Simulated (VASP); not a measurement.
# InP (F-43m) under biaxial strain in the (111) plane, part 2 of 2

Strain engineering needs slopes: what does biaxial strain in the (111) plane do to the lattice and the band edges of InP?

VASP 6.6.1, plane waves and PAW; the level of theory is named at each step.

So far. Step 5 (Band edges, r2SCAN with spin-orbit coupling): The run ends at a pressure of 4.46 GPa, with forces up to 0.0080 eV/Å.

### Step 6. The whole series

LASPH is off in runs at LDA and on in runs at TB-mBJ and r2SCAN.

Runs beyond LDA use the data sets made with LDA; this shifts their levels slightly, and their total energies have another zero (at TB-mBJ, which has no energy functional, they mean nothing).

The other members went through these steps as far as the tables show, with the same cutoff and, step by step, the same mesh; 38 runs are not shown. The session took 6.7 core hours (wall time by ranks) on a shared machine.

```csv
in-plane strain (%),strain along the normal (%),"in-plane stress, tension positive (GPa)",energy above the unstrained row (meV/atom),"gap on the mesh, LDA (eV)"
-2.000,1.277,-3.107,9.480,0.633
-1.500,0.948,-2.303,5.303,0.635
-1.000,0.626,-1.498,2.345,0.629
-0.500,0.309,-0.735,0.592,0.618
0,-0.011,0.011,0.000,0.601
0.500,-0.312,0.727,0.548,0.528
1.000,-0.612,1.432,2.213,0.455
1.500,-0.909,2.110,4.951,0.385
2.000,-1.195,2.770,8.733,0.321
```

Slopes at zero strain, from cubics through all rows: strain ratio -0.620, stress over strain 147 GPa.

Band edges at TB-mBJ with spin-orbit coupling, counted from the valence-band top at Γ, spin-orbit pairs averaged, with one row partly withheld:

```csv
in-plane strain (%),gap (eV),conduction band at Γ (eV),Δ or X valley along z (eV),Δ or X valley along x (eV),L valley along [111] (eV),L valley along [-111] (eV),second valence level below the top (eV),third valence level below the top (eV)
-2.000,1.749,1.749,2.244,2.244,2.600,2.198,0.051,0.291
-1.500,1.755,1.755,2.304,2.304,2.531,2.234,0.048,0.224
-1.000,1.752,1.752,2.357,2.357,2.461,2.267,0.042,0.164
-0.500,1.743,1.743,2.402,2.402,2.392,2.296,0.029,0.116
0,1.728,1.728,2.438,2.438,2.323,2.324,0.000,0.087
0.500,1.663,1.663,2.423,2.423,?,2.305,0.041,0.116
1.000,1.593,1.593,2.399,2.399,2.101,2.283,0.086,0.155
1.500,1.519,1.519,2.365,2.365,1.989,2.258,0.129,0.196
2.000,1.444,1.444,2.330,2.330,1.882,2.234,0.168,0.234
```

Conduction masses, in electron masses:

```csv
in-plane strain (%),"conduction mass at Γ, along the axis","conduction mass at Γ, across it","L [111] mass, longitudinal","L [111] mass, transverse along [1-10]"
-2.000,0.116,0.148,2.355,0.180
-1.500,0.119,0.142,2.303,0.179
-1.000,0.123,0.137,2.217,0.178
-0.500,0.126,0.132,2.200,0.177
0,0.128,0.128,2.117,0.176
0.500,0.129,0.123,2.057,0.174
1.000,0.131,0.120,2.017,0.173
1.500,0.132,0.117,1.948,0.172
2.000,0.131,0.113,1.891,0.170
```

Band edges at r2SCAN with spin-orbit coupling, counted from the valence-band top at Γ, spin-orbit pairs averaged:

```csv
in-plane strain (%),gap (eV),conduction band at Γ (eV),Δ or X valley along z (eV),Δ or X valley along x (eV),L valley along [111] (eV),L valley along [-111] (eV),second valence level below the top (eV),third valence level below the top (eV)
-2.000,1.265,1.266,1.754,1.754,2.180,1.751,0.054,0.304
-1.500,1.269,1.269,1.815,1.815,2.103,1.787,0.051,0.234
-1.000,1.264,1.264,1.868,1.868,2.027,1.820,0.044,0.172
-0.500,1.252,1.252,1.913,1.913,1.952,1.850,0.030,0.122
0,1.234,1.234,1.948,1.948,1.877,1.878,0.000,0.093
0.500,1.167,1.168,1.932,1.932,1.761,1.860,0.042,0.123
1.000,1.094,1.094,1.904,1.904,1.642,1.837,0.087,0.162
1.500,1.018,1.018,1.871,1.871,1.526,1.813,0.131,0.203
2.000,0.942,0.942,1.834,1.834,1.415,1.789,0.170,0.240
```

Conduction masses, in electron masses:

```csv
in-plane strain (%),"conduction mass at Γ, along the axis","conduction mass at Γ, across it","L [111] mass, longitudinal","L [111] mass, transverse along [1-10]"
-2.000,0.084,0.103,2.321,0.154
-1.500,0.086,0.099,2.262,0.151
-1.000,0.087,0.095,2.172,0.150
-0.500,0.087,0.091,2.121,0.148
0,0.088,0.088,2.111,0.147
0.500,0.088,0.084,2.004,0.145
1.000,0.087,0.081,1.937,0.144
1.500,0.085,0.078,1.925,0.143
2.000,0.083,0.075,1.853,0.141
```

### Step 7. Working out the slope

The quantity to fit is the splitting of the L valleys ([111] less [-111]) at TB-mBJ with spin-orbit coupling: 0.402, 0.296, 0.195, 0.095, -0.001, -0.182, -0.269, -0.352 eV in the rows shown.

Fitting a parabola to the 8 known rows (d: strain along the axis less the strain across it, in %) gives E = 0.001894 d² + 0.1163 d + 2.62e-4 in eV; the residuals are 1.6e-4 eV r.m.s.

At d = -0.8118 this predicts -0.0929 eV.

### Step 8. Prediction against calculation

The calculation gives -0.0930 eV, so the prediction is 0.0001 eV too high.

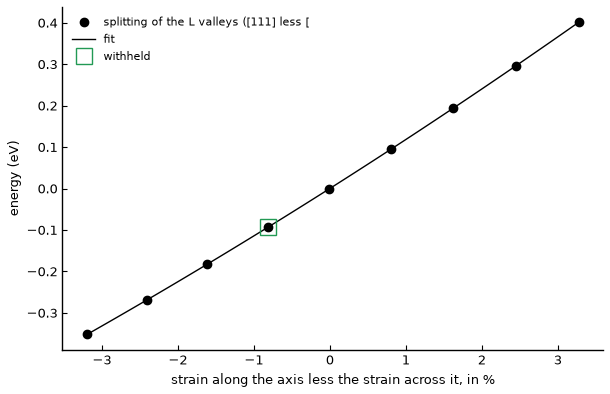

The rows, the fit and the withheld row.

The splitting is Ξu times 8/9 of d, with d as a fraction, so the linear term gives Ξu = 13.1 eV.

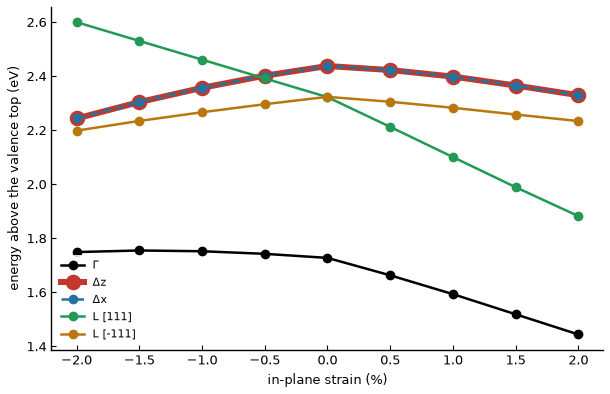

Conduction valleys at TB-mBJ with spin-orbit coupling.

### Step 9. Outcome

```
ratio of normal to in-plane strain                          : -0.620
biaxial modulus                                             : 147 GPa
gap of the unstrained cell, TB-mBJ with spin-orbit coupling : 1.73 eV
gap of the unstrained cell, r2SCAN with spin-orbit coupling : 1.23 eV
shear deformation potential Ξu of the L valleys             : 13.1 eV
error of the predicted row                                  : 0.1 meV
```

As a check, the curvature of the energy gives 148 GPa for the same modulus (energy per volume = M × strain²), 1 % from the slope of the stress. At TB-mBJ with spin-orbit coupling the lowest conduction valley is Γ throughout, and the gap runs between 1.44 and 1.75 eV. At r2SCAN with spin-orbit coupling the lowest conduction valley is Γ throughout, and the gap runs between 0.94 and 1.27 eV. Hole masses are left out throughout, since the top bands are degenerate or cross in many series; of conduction masses, those of the Γ, L and (for Si and Ge under (001) strain) Δ valleys are kept where they change by under an eighth between rows. TB-mBJ is a potential fitted for gaps; it has no energy functional, so its total energies and forces mean nothing, and its bands tend to come out too narrow. r2SCAN opens gaps somewhat over GGA but leaves them below measured values as a rule. Δ or X levels are the lowest on their line, refined by a parabola unless they lie at X; the gap is read from all points sampled and can differ from the lowest valley by some meV, or by tens of meV where strain moves the valence top off Γ. Temperature, zero-point motion and excitons are left out.

Wall times in the study that this comes from, which may hold more runs than are used here (VASP, InP, 2 atoms, cutoff 450 eV), on shared hosts:

| run | level | k-mesh | hardware | runs | wall time |
| --- | --- | --- | --- | --- | --- |
| cell relaxation | LDA | 9×9×9 | 8 MPI ranks of AMD EPYC 9R14 (Zen 4) | 2 | 4 to 7.8 s each |
| relaxation of atoms | LDA | 9×9×9 | 2 MPI ranks of AMD EPYC 9R14 (Zen 4) | 22 | 9.8 to 53 s each |
| SCF and bands | TB-mBJ, spin-orbit | 7×7×7 | 2 MPI ranks of AMD EPYC 9R14 (Zen 4) | 9 | 4.8 to 11 min each |
| SCF and bands | r2SCAN, spin-orbit | 7×7×7 | 2 MPI ranks of AMD EPYC 9R14 (Zen 4) | 9 | 10 to 15 min each |

[Lines on the potential files, build, host, timing and source positions are cut from VASP's logs without a mark.]

[Logs are printed without paths, hosts, clocks, repeated set-up lines and the standing remarks that a program may print on its own settings, such as how far it seeks lower states.]

[Hosts, paths, dates, database ids (printed as entryN), source tags and the programs' standing remarks are cut or masked in the printed files.]

[In band tables of VASP the shares of atoms and orbitals are scaled to a sum of 1 inside the atoms' spheres.]
